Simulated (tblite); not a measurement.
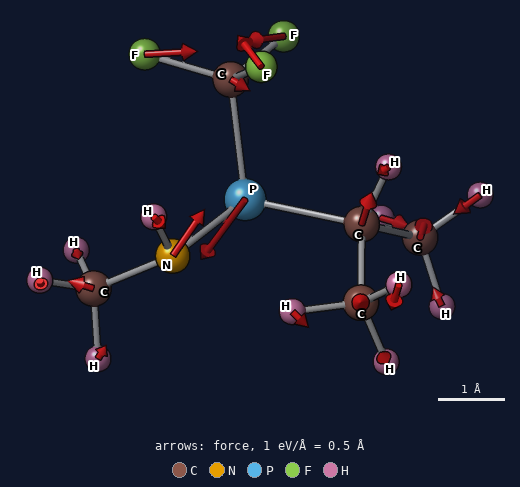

Starting geometry of C5H11F3NP with the computed forces as red arrows. Style: ball-and-stick. Shown from a free direction.

Level of theory: GFN2-xTB geometry optimisation, gas phase (tblite 0.8.0). 

Is this structure relaxed? If not, where do the atoms go?

It isn't relaxed: the largest force vector, on the P atom, is 2.96 eV/Å. The final displacements have little in common with the starting forces (cosine between the two patterns 0.16). After 204 geometry steps the energy has fallen by 129.8 kJ/mol. The largest move after the best rigid fit is that of an H atom, 1.78 Å. By element the largest moves are H 1.78 Å, F 1.06 Å, C 0.88 Å, P 0.56 Å, N 0.13 Å. Among the contacts that change: N–P 1.778 → 1.680 Å, C–P 1.875 → 1.931 Å, C–F 1.384 → 1.337 Å, C–H 1.129 → 1.087 Å. Bond angles that change, for instance: P–C–F 105.4° → 116.6°, N–P–C 108.9° → 97.7°, C–P–C 104.6° → 96.4°. Among other motions, groups turn about C–C by about 55°, C–N by about 50°, C–P by about 45°.

Time and hardware: the GFN2-xTB geometry optimisation behind this (21 atoms in its input) took 1.8 s of wall time on one thread of Arm Neoverse V1, with a peak memory of 0.18 GiB. The host was shared with other jobs.
